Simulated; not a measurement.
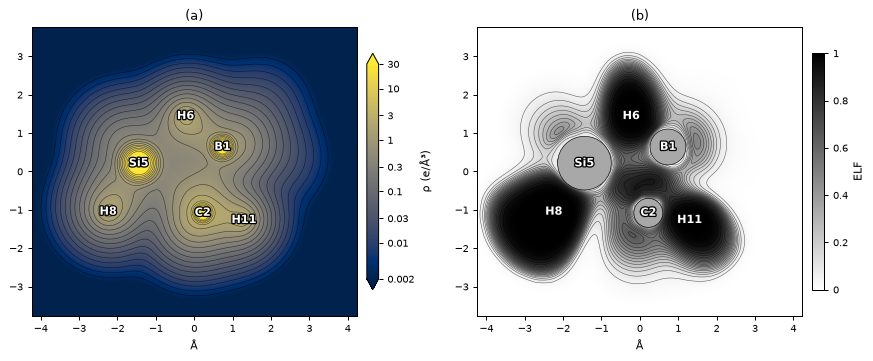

The picture shows: C₃H₁₃BSi. (a) total electron density; (b) ELF on the plane of atoms B1, C2 and Si5. Grey discs cover the atomic cores in the ELF map.

A transition-state structure; geometry: PBE0-D4/def2-TZVP.

Level of theory: RKS PBE0-D4/def2-TZVPP.

```yaml
atoms:
  - { symbol: B, position_ang: [-0.4329, -0.2035, 0.0563] }
  - { symbol: C, position_ang: [0.9366, 0.4912, -0.8681] }
  - { symbol: C, position_ang: [-1.6808, 0.7626, -0.1954] }
  - { symbol: C, position_ang: [-0.5268, -1.7415, -0.3677] }
  - { symbol: Si, position_ang: [1.3175, 0.5246, 1.2065] }
  - { symbol: H, position_ang: [-0.2455, -0.2024, 1.2944] }
  - { symbol: H, position_ang: [0.6923, 1.5643, 2.0657] }
  - { symbol: H, position_ang: [2.6196, 1.1529, 0.8097] }
  - { symbol: H, position_ang: [1.7437, -0.7146, 1.9086] }
  - { symbol: H, position_ang: [1.8691, -0.0540, -1.0352] }
  - { symbol: H, position_ang: [0.3063, 0.2593, -1.7287] }
  - { symbol: H, position_ang: [1.1214, 1.5671, -0.9243] }
  - { symbol: H, position_ang: [-1.9552, 0.7869, -1.2563] }
  - { symbol: H, position_ang: [-2.5584, 0.4048, 0.3511] }
  - { symbol: H, position_ang: [-1.5093, 1.7976, 0.1173] }
  - { symbol: H, position_ang: [0.3853, -2.3126, -0.1663] }
  - { symbol: H, position_ang: [-0.7431, -1.8449, -1.4373] }
  - { symbol: H, position_ang: [-1.3399, -2.2380, 0.1699] }
```

Read the bonding off the picture.

Answer.
- The plane passes through B, C, Si and H nuclei.
- C–Si (2.11 Å): ρ at the midpoint is about 0.53 e/Å³, with its minimum of 0.46 e/Å³ about 1.3 Å from C; the ELF peaks at about 0.85 between the atoms; a shared electron pair.
- C–H (1.09 Å): the density is about 2 e/Å³ at the midpoint; the ELF climbs to about 1 towards the hydrogen, as it does in any bond to H; an ordinary covalent bond to hydrogen.
- C–B (1.79 Å): ρ at the midpoint is about 0.81 e/Å³, with its minimum of 0.67 e/Å³ about 1.2 Å from C; the ELF peaks at about 0.90 between the atoms: localised, covalent bonding.
- B–H (1.25 Å): ρ at the midpoint is about 0.99 e/Å³; the ELF climbs to about 1 towards the hydrogen (a covalent bond by its length).
- Si–H (1.50 Å): the density is about 0.81 e/Å³ at the midpoint; the ELF climbs to about 1 towards the hydrogen.

The PBE0-D4/def2-TZVPP run behind this (18 atoms in its input) took 7 s (wall time) on one NVIDIA H100 GPU, with 4 threads of AMD EPYC 7R13. Command: `dft run in.yaml --threads 4 --pin off --events-out ev --progress --plain --max-ram 66560MiB --backend cuda --devices 0, --max-vram 37GiB`. The host and GPU were shared, so the time is rough. The program was a development build.
